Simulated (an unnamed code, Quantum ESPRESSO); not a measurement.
# Band line-up of the Si/ZnS(110) superlattice, 5 + 5 layers, a = 5.351 Å, part 4 of 7

Aim: valence and conduction offsets of the Si/ZnS(110) superlattice, 5 + 5 layers, a = 5.351 Å from the line-up of mean potentials.

Quantum ESPRESSO 7.5; plane-wave DFT, LDA, GBRV ultrasoft pseudopotentials; cross-check by the unnamed code with PAW datasets.

So far. Step 3 (SCF with pw.x of bulk Si): The run needed 7 iterations to bring the estimated error under 1e-07 Ry.

### 8. Bands along a path of bulk ZnS

Input file b.bands.in:

```
&control
  prefix = 'b.bands'
  outdir = './out'
  pseudo_dir = './pseudo'
  calculation = 'bands'
/
&system
  ibrav = 0
  nat = 4
  ntyp = 2
  ecutwfc = 40
  ecutrho = 200
  occupations = 'smearing'
  smearing = 'fd'
  degauss = 0.002
  nbnd = 34
/
&electrons
  conv_thr = 1e-07
  mixing_beta = 0.5
  electron_maxstep = 120
/
ATOMIC_SPECIES
  Zn  65.3800  zn_lda_v1.uspp.F.UPF
  S   32.0600  s_lda_v1.4.uspp.F.UPF
CELL_PARAMETERS angstrom
  5.35100000000000 0.00000000000000 0.00000000000000
  0.00000000000000 3.78372838612922 0.00000000000000
  0.00000000000000 0.00000000000000 3.78372838612922
ATOMIC_POSITIONS crystal
  Zn  0.000000000000 0.000000000000 0.000000000000
  S   0.250000000000 0.500000000000 0.000000000000
  Zn  0.500000000000 0.500000000000 0.500000000000
  S   0.750000000000 0.000000000000 0.500000000000
K_POINTS crystal_b
6
  0.0000000000 0.0000000000 0.0000000000 20
  1.0000000000 0.0000000000 0.0000000000 1
  0.0000000000 0.0000000000 0.0000000000 20
  0.5000000000 0.0000000000 0.5000000000 1
  0.0000000000 0.0000000000 0.0000000000 20
  0.0000000000 0.5000000000 0.5000000000 1
```

Run with:

```bash
$ cp -r out/b.save out/b.bands.save
$ cp out/b.xml out/b.bands.xml
$ OMP_NUM_THREADS=1 mpirun -n 4 pw.x -nk 4 -in b.bands.in > b.bands.out
```

The program printed:

```text
[banner, memory and clock lines left out]
Program PWSCF v.7.5 starts

          URL

     Atomic positions and unit cell read from directory:
     ./out/b.bands.save/

     Found identity + (  0.5000 -0.5000 -0.5000) symmetry
     This is a supercell, fractional translations are disabled
     Message from routine setup:
     using ibrav=0 with symmetry is DISCOURAGED, use correct ibrav instead

     G-vector sticks info

     bravais-lattice index     =            0
     lattice parameter (alat)  =      10.1119  a.u.
     unit-cell volume          =     516.9773 (a.u.)^3
     number of atoms/cell      =            4
     number of atomic types    =            2
     number of electrons       =        52.00
     number of Kohn-Sham states=           34
     kinetic-energy cutoff     =      40.0000  Ry
     charge density cutoff     =     200.0000  Ry
     Exchange-correlation=  SLA  PZ   NOGX NOGC
                           (   1   1   0   0   0   0   0)

     celldm(1)=  10.111924  celldm(2)=   0.000000  celldm(3)=   0.000000
     celldm(4)=   0.000000  celldm(5)=   0.000000  celldm(6)=   0.000000

     crystal axes: (cart. coord. in units of alat)
               a(1) = (   1.000000   0.000000   0.000000 )
               a(2) = (   0.000000   0.707107   0.000000 )
               a(3) = (   0.000000   0.000000   0.707107 )

     reciprocal axes: (cart. coord. in units 2 pi/alat)
               b(1) = (  1.000000  0.000000  0.000000 )
               b(2) = (  0.000000  1.414214  0.000000 )
               b(3) = (  0.000000  0.000000  1.414214 )

     PseudoPot. # 1 for Zn read from file:
     ./pseudo/zn_lda_v1.uspp.F.UPF
     Pseudo is Ultrasoft, Zval = 20.0
     Generated by new atomic code, or converted to UPF format
     Using radial grid of  943 points,  6 beta functions with:
                l(1) =   0
                l(2) =   0
                l(3) =   1
                l(4) =   1
                l(5) =   2
                l(6) =   2
     Q(r) pseudized with  8 coefficients,  rinner =    1.100   1.100   1.100
                                                       1.100   1.100

     PseudoPot. # 2 for S  read from file:
     ./pseudo/s_lda_v1.4.uspp.F.UPF
     Pseudo is Ultrasoft + core correction, Zval =  6.0
     Generated by new atomic code, or converted to UPF format
     Using radial grid of  907 points,  6 beta functions with:
                l(1) =   0
                l(2) =   0
                l(3) =   1
                l(4) =   1
                l(5) =   2
                l(6) =   2
     Q(r) pseudized with  8 coefficients,  rinner =    1.300   1.300   1.300
                                                       1.300   1.300

     atomic species   valence    mass     pseudopotential
     Zn               20.00    65.38000     Zn( 1.00)
     S                 6.00    32.06000     S ( 1.00)

      8 Sym. Ops. (no inversion) found

   Cartesian axes

     site n.     atom                  positions (alat units)
         1        Zn     tau(   1) = (   0.0000000   0.0000000   0.0000000  )
         2        S      tau(   2) = (   0.2500000   0.3535534   0.0000000  )
         3        Zn     tau(   3) = (   0.5000000   0.3535534   0.3535534  )
         4        S      tau(   4) = (   0.7500000   0.0000000   0.3535534  )

     number of k points=    63  Fermi-Dirac smearing, width (Ry)=  0.0020
                       cart. coord. in units 2pi/alat
        k(    1) = (   0.0000000   0.0000000   0.0000000), wk =   0.0317460
        k(    2) = (   0.0500000   0.0000000   0.0000000), wk =   0.0317460
        k(    3) = (   0.1000000   0.0000000   0.0000000), wk =   0.0317460
        k(    4) = (   0.1500000   0.0000000   0.0000000), wk =   0.0317460
        k(    5) = (   0.2000000   0.0000000   0.0000000), wk =   0.0317460
        k(    6) = (   0.2500000   0.0000000   0.0000000), wk =   0.0317460
        k(    7) = (   0.3000000   0.0000000   0.0000000), wk =   0.0317460
        k(    8) = (   0.3500000   0.0000000   0.0000000), wk =   0.0317460
        k(    9) = (   0.4000000   0.0000000   0.0000000), wk =   0.0317460
        k(   10) = (   0.4500000   0.0000000   0.0000000), wk =   0.0317460
        k(   11) = (   0.5000000   0.0000000   0.0000000), wk =   0.0317460
        k(   12) = (   0.5500000   0.0000000   0.0000000), wk =   0.0317460
        k(   13) = (   0.6000000   0.0000000   0.0000000), wk =   0.0317460
        k(   14) = (   0.6500000   0.0000000   0.0000000), wk =   0.0317460
        k(   15) = (   0.7000000   0.0000000   0.0000000), wk =   0.0317460
        k(   16) = (   0.7500000   0.0000000   0.0000000), wk =   0.0317460
        k(   17) = (   0.8000000   0.0000000   0.0000000), wk =   0.0317460
        k(   18) = (   0.8500000   0.0000000   0.0000000), wk =   0.0317460
        k(   19) = (   0.9000000   0.0000000   0.0000000), wk =   0.0317460
        k(   20) = (   0.9500000   0.0000000   0.0000000), wk =   0.0317460
        k(   21) = (   1.0000000   0.0000000   0.0000000), wk =   0.0317460
        k(   22) = (   0.0000000   0.0000000   0.0000000), wk =   0.0317460
        k(   23) = (   0.0250000   0.0000000   0.0353553), wk =   0.0317460
        k(   24) = (   0.0500000   0.0000000   0.0707107), wk =   0.0317460
        k(   25) = (   0.0750000   0.0000000   0.1060660), wk =   0.0317460
        k(   26) = (   0.1000000   0.0000000   0.1414214), wk =   0.0317460
        k(   27) = (   0.1250000   0.0000000   0.1767767), wk =   0.0317460
        k(   28) = (   0.1500000   0.0000000   0.2121320), wk =   0.0317460
        k(   29) = (   0.1750000   0.0000000   0.2474874), wk =   0.0317460
        k(   30) = (   0.2000000   0.0000000   0.2828427), wk =   0.0317460
        k(   31) = (   0.2250000   0.0000000   0.3181981), wk =   0.0317460
        k(   32) = (   0.2500000   0.0000000   0.3535534), wk =   0.0317460
        k(   33) = (   0.2750000   0.0000000   0.3889087), wk =   0.0317460
        k(   34) = (   0.3000000   0.0000000   0.4242641), wk =   0.0317460
        k(   35) = (   0.3250000   0.0000000   0.4596194), wk =   0.0317460
        k(   36) = (   0.3500000   0.0000000   0.4949747), wk =   0.0317460
        k(   37) = (   0.3750000   0.0000000   0.5303301), wk =   0.0317460
        k(   38) = (   0.4000000   0.0000000   0.5656854), wk =   0.0317460
        k(   39) = (   0.4250000   0.0000000   0.6010408), wk =   0.0317460
        k(   40) = (   0.4500000   0.0000000   0.6363961), wk =   0.0317460
        k(   41) = (   0.4750000   0.0000000   0.6717514), wk =   0.0317460
        k(   42) = (   0.5000000   0.0000000   0.7071068), wk =   0.0317460
        k(   43) = (   0.0000000   0.0000000   0.0000000), wk =   0.0317460
[...]
15.6140  15.6140

          k = 0.0000 0.0000 0.0000 (  2173 PWs)   bands (ev):

  -117.3236-117.3227 -71.9566 -71.9566 -71.9566 -71.9557 -71.9556 -71.9556
    -6.4502  -5.0978   0.2446   0.2963   0.2963   0.2963   0.6567   0.6567
     0.8177   0.8177   0.8990   1.0474   2.1079   4.5314   4.5314   6.8940
     6.8941   6.8941   8.8737  10.0144  10.7673  13.0857  13.0857  13.0857
    17.7885  18.5144

          k = 0.0000 0.0354 0.0354 (  2193 PWs)   bands (ev):

  -117.3236-117.3227 -71.9566 -71.9566 -71.9566 -71.9557 -71.9556 -71.9556
    -6.4433  -5.0976   0.2487   0.2952   0.2979   0.2979   0.6544   0.6573
     0.8169   0.8182   0.8978   1.0528   2.1071   4.5154   4.5172   6.8210
     6.8740   6.8741   8.9529  10.0550  10.8044  13.0485  13.1142  13.1142
    17.7081  18.4002

          k = 0.0000 0.0707 0.0707 (  2201 PWs)   bands (ev):

  -117.3236-117.3227 -71.9566 -71.9566 -71.9566 -71.9557 -71.9556 -71.9556
    -6.4227  -5.0972   0.2607   0.2920   0.3029   0.3029   0.6480   0.6591
     0.8145   0.8197   0.8943   1.0681   2.1047   4.4696   4.4763   6.6297
     6.8153   6.8154   9.1616  10.1746  10.9135  12.9419  13.1985  13.1985
    17.4941  18.0980

          k = 0.0000 0.1061 0.1061 (  2213 PWs)   bands (ev):

  -117.3236-117.3227 -71.9566 -71.9566 -71.9565 -71.9557 -71.9556 -71.9556
    -6.3886  -5.0964   0.2796   0.2869   0.3111   0.3111   0.6389   0.6623
     0.8107   0.8221   0.8883   1.0915   2.1008   4.3998   4.4140   6.3695
     6.7217   6.7218   9.4481  10.3667  11.0890  12.7792  13.3350  13.3350
    17.1919  17.6879

          k = 0.0000 0.1414 0.1414 (  2220 PWs)   bands (ev):

  -117.3236-117.3227 -71.9566 -71.9566 -71.9565 -71.9557 -71.9556 -71.9556
    -6.3416  -5.0955   0.2802   0.3041   0.3226   0.3226   0.6284   0.6673
     0.8055   0.8254   0.8796   1.1205   2.0956   4.3143   4.3375   6.0753
     6.5985   6.5986   9.7732  10.6222  11.3220  12.5763  13.5186  13.5186
    16.8338  17.2358

          k = 0.0000 0.1768 0.1768 (  2222 PWs)   bands (ev):

  -117.3236-117.3227 -71.9566 -71.9566 -71.9565 -71.9557 -71.9556 -71.9556
    -6.2823  -5.0945   0.2723   0.3320   0.3371   0.3371   0.6178   0.6746
     0.7994   0.8296   0.8679   1.1523   2.0895   4.2223   4.2551   5.7659
     6.4519   6.4520  10.1112  10.9298  11.6017  12.3486  13.7434  13.7434
    16.4421  16.7100

          k = 0.0000 0.2121 0.2121 (  2216 PWs)   bands (ev):

  -117.3236-117.3227 -71.9566 -71.9566 -71.9565 -71.9557 -71.9556 -71.9556
    -6.2116  -5.0935   0.2636   0.3546   0.3546   0.3608   0.6081   0.6849
     0.7927   0.8344   0.8531   1.1841   2.0829   4.1328   4.1751   5.4509
     6.2882   6.2882  10.4424  11.2760  11.9146  12.1087  14.0037  14.0037
    16.0349  16.1434

          k = 0.0000 0.2475 0.2475 (  2196 PWs)   bands (ev):

  -117.3236-117.3227 -71.9566 -71.9566 -71.9565 -71.9557 -71.9556 -71.9556
    -6.1306  -5.0926   0.2547   0.3749   0.3749   0.3873   0.6000   0.6988
     0.7859   0.8350   0.8399   1.2128   2.0766   4.0537   4.1047   5.1356
     6.1132   6.1132  10.7475  11.6427  11.8664  12.2428  14.2942  14.2942
    15.6031  15.6325

          k = 0.0000 0.2828 0.2828 (  2214 PWs)   bands (ev):

  -117.3236-117.3227 -71.9566 -71.9566 -71.9566 -71.9557 -71.9556 -71.9556
    -6.0407  -5.0919   0.2462   0.3978   0.3978   0.4087   0.5940   0.7165
     0.7796   0.8142   0.8458   1.2358   2.0712   3.9920   4.0500   4.8228
     5.9322   5.9322  11.0041  11.6308  11.9999  12.5579  14.6103  14.6103
    15.1212  15.2641

          k = 0.0000 0.3182 0.3182 (  2210 PWs)   bands (ev):

  -117.3236-117.3227 -71.9566 -71.9566 -71.9566 -71.9557 -71.9556 -71.9556
    -5.9435  -5.0914   0.2388   0.4224   0.4228   0.4228   0.5903   0.7371
     0.7749   0.7918   0.8520   1.2507   2.0676   3.9527   4.0153   4.5142
     5.7499   5.7499  11.1781  11.4205  12.2889  12.8081  14.7571  14.9483
    14.9483  14.9818

          k = 0.0000 0.3536 0.3536 (  2218 PWs)   bands (ev):

  -117.3236-117.3227 -71.9566 -71.9566 -71.9566 -71.9557 -71.9556 -71.9556
    -5.8408  -5.0913   0.2329   0.4271   0.4496   0.4496   0.5890   0.7521
     0.7727   0.7761   0.8583   1.2559   2.0664   3.9392   4.0035   4.2112
     5.5702   5.5703  11.1318  11.3622  12.4080  12.9095  14.6130  14.8697
    15.3050  15.3051

          k = 0.0000 0.3889 0.3889 (  2206 PWs)   bands (ev):

  -117.3236-117.3227 -71.9566 -71.9566 -71.9566 -71.9557 -71.9556 -71.9556
    -5.7351  -5.0914   0.2290   0.4224   0.4777   0.4777   0.5903   0.7371
     0.7743   0.7918   0.8647   1.2507   2.0676   3.9151   3.9527   4.0153
     5.3968   5.3968  10.9456  11.3770  12.2889  12.8081  14.7571  14.9818
    15.6187  15.6780

          k = 0.0000 0.4243 0.4243 (  2202 PWs)   bands (ev):

  -117.3236-117.3227 -71.9566 -71.9566 -71.9566 -71.9557 -71.9556 -71.9556
    -5.6286  -5.0919   0.2272   0.4087   0.5064   0.5064   0.5940   0.7165
     0.7813   0.8142   0.8709   1.2358   2.0712   3.6273   3.9920   4.0500
     5.2326   5.2327  10.7617  11.3389  11.9999  12.5579  15.1212  15.2641
    15.8053  16.0648

          k = 0.0000 0.4596 0.4596 (  2204 PWs)   bands (ev):

  -117.3236-117.3227 -71.9566 -71.9566 -71.9566 -71.9557 -71.9556 -71.9556
    -5.5241  -5.0926   0.2275   0.3873   0.5350   0.5350   0.6000   0.6988
     0.7953   0.8350   0.8768   1.2128   2.0766   3.3499   4.0537   4.1047
     5.0805   5.0806  10.5936  11.2591  11.6427  12.2428  15.6031  15.6326
    16.0695  16.4632

          k = 0.0000 0.4950 0.4950 (  2204 PWs)   bands (ev):

  -117.3236-117.3227 -71.9566 -71.9566 -71.9566 -71.9557 -71.9556 -71.9556
    -5.4247  -5.0935   0.2295   0.3608   0.5627   0.5627   0.6081   0.6849
     0.8179   0.8531   0.8822   1.1840   2.0830   3.0855   4.1328   4.1751
     4.9429   4.9430  10.4442  11.1584  11.2761  11.9146  16.0350  16.1434
    16.3816  16.8705

          k = 0.0000 0.5303 0.5303 (  2202 PWs)   bands (ev):

  -117.3236-117.3227 -71.9566 -71.9566 -71.9566 -71.9557 -71.9557 -71.9556
    -5.3335  -5.0945   0.2327   0.3320   0.5885   0.5885   0.6178   0.6746
     0.8502   0.8679   0.8870   1.1523   2.0895   2.8376   4.2223   4.2551
     4.8221   4.8222  10.3154  10.9298  11.0539  11.6017  16.4421  16.7100
    16.7139  17.2827

          k = 0.0000 0.5657 0.5657 (  2208 PWs)   bands (ev):

  -117.3236-117.3227 -71.9566 -71.9566 -71.9566 -71.9557 -71.9557 -71.9557
    -5.2534  -5.0955   0.2363   0.3041   0.6113   0.6113   0.6284   0.6673
     0.8796   0.8912   0.8922   1.1205   2.0957   2.6110   4.3143   4.3375
     4.7201   4.7202  10.2084  10.6222  10.9575  11.3220  16.8339  17.0407
    17.2797  17.6933

          k = 0.0000 0.6010 0.6010 (  2216 PWs)   bands (ev):

  -117.3236-117.3227 -71.9566 -71.9566 -71.9566 -71.9557 -71.9557 -71.9557
    -5.1875  -5.0964   0.2397   0.2796   0.6304   0.6304   0.6389   0.6623
     0.8883   0.8945   0.9415   1.0915   2.1008   2.4128   4.3998   4.4139
     4.6388   4.6388  10.1241  10.3667  10.8769  11.0890  17.1919  17.3369
    17.8276  18.0902

          k = 0.0000 0.6364 0.6364 (  2216 PWs)   bands (ev):

  -117.3236-117.3227 -71.9566 -71.9566 -71.9566 -71.9557 -71.9557 -71.9557
    -5.1384  -5.0972   0.2424   0.2607   0.6447   0.6447   0.6481   0.6591
     0.8943   0.8970   0.9918   1.0681   2.1047   2.2530   4.4696   4.4763
     4.5795   4.5795  10.0634  10.1746  10.8168  10.9135  17.4941  17.5763
    18.3172  18.4494

          k = 0.0000 0.6718 0.6718 (  2212 PWs)   bands (ev):

  -117.3236-117.3227 -71.9566 -71.9566 -71.9566 -71.9557 -71.9557 -71.9557
    -5.1081  -5.0976   0.2441   0.2487   0.6535   0.6537   0.6546   0.6573
     0.8977   0.8985   1.0317   1.0528   2.1071   2.1461   4.5154   4.5171
     4.5435   4.5435  10.0267  10.0550  10.7798  10.8044  17.7081  17.7335
    18.6843  18.7215

          k = 0.0000 0.7071 0.7071 (  2212 PWs)   bands (ev):

  -117.3236-117.3227 -71.9566 -71.9566 -71.9566 -71.9557 -71.9557 -71.9557
    -5.0978  -5.0978   0.2445   0.2448   0.6563   0.6567   0.6567   0.6571
     0.8988   0.8992   1.0474   1.0474   2.1079   2.1079   4.5314   4.5314
     4.5314   4.5315  10.0144  10.0144  10.7673  10.7673  17.7885  17.7885
    18.8283  18.8284

     XML data file, pseudopotentials, collected wavefunctions

```

Hardware: 4 MPI ranks of Intel Xeon Platinum 8223CL at 3.00GHz (Skylake/Cascade Lake), shared host.

This step gave:

| Item | Value |
| --- | --- |
| valence top, on the run's zero | 6.894 eV |
| conduction bottom, on the run's zero | 8.874 eV |
| gap by band count | 1.980 eV |

Band numbers count within the set of bands kept for display; the cell holds two formula units, so the X point along 001 folds onto the zone centre. Electronic bands along the path, in eV, zero at the Fermi level, which the smearing puts inside the gap; v1 is the highest filled band, c1 the lowest empty one:

| point | v4 | v3 | v2 | v1 | c1 | c2 | c3 | c4 |
| --- | --- | --- | --- | --- | --- | --- | --- | --- |
| L | -1.49 | -1.49 | -1.49 | -1.49 | 2.57 | 2.57 | 6.17 | 6.17 |
| Γ | -2.93 | -0.57 | -0.57 | -0.57 | 1.41 | 2.55 | 3.31 | 5.62 |
| X | -2.93 | -2.93 | -2.93 | -2.93 | 2.55 | 2.55 | 3.31 | 3.31 |

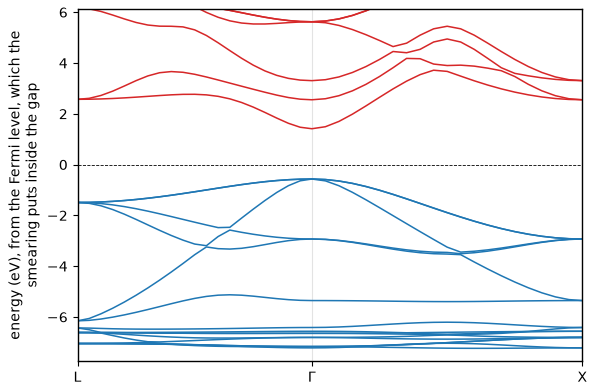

Electronic bands along the path; lines of filled and empty bands in two colours.

### 9. Electrostatic potential of bulk ZnS

Input file b.pot.in:

```
&inputpp
  prefix = 'b'
  outdir = './out'
  filplot = 'b.pot.dat'
  plot_num = 11
/
```

Run with:

```bash
$ OMP_NUM_THREADS=1 mpirun -n 4 pp.x -in b.pot.in > b.pot.out
```

### 10. Planar and running averages of bulk ZnS

Input file b.avg.in:

```
1
b.pot.dat
1.0
40
3
7.1502103798
```

Run with:

```bash
$ OMP_NUM_THREADS=1 average.x < b.avg.in > b.avg.out
```

This step gave:

| Item | Value |
| --- | --- |
| average.x's running mean over the crystal, on the run's own zero | 3.611 eV |
| mean potential by an exact Fourier window over the crystal, on the run's own zero | 3.611 eV |

(Continued in part 5 of 7.)

[Logs are printed without paths, hosts, clocks, repeated set-up lines and the standing remarks that a program may print on its own settings, such as how far it seeks lower states.]

[Hosts, paths, dates, database ids (printed as entryN), source tags and the programs' standing remarks are cut or masked in the printed files.]

[Maps of the electrostatic potential energy from the unnamed code leave out the sawtooth potential of an applied field or a dipole correction, so their vacuum need not be flat; planar profiles and work functions include it.]
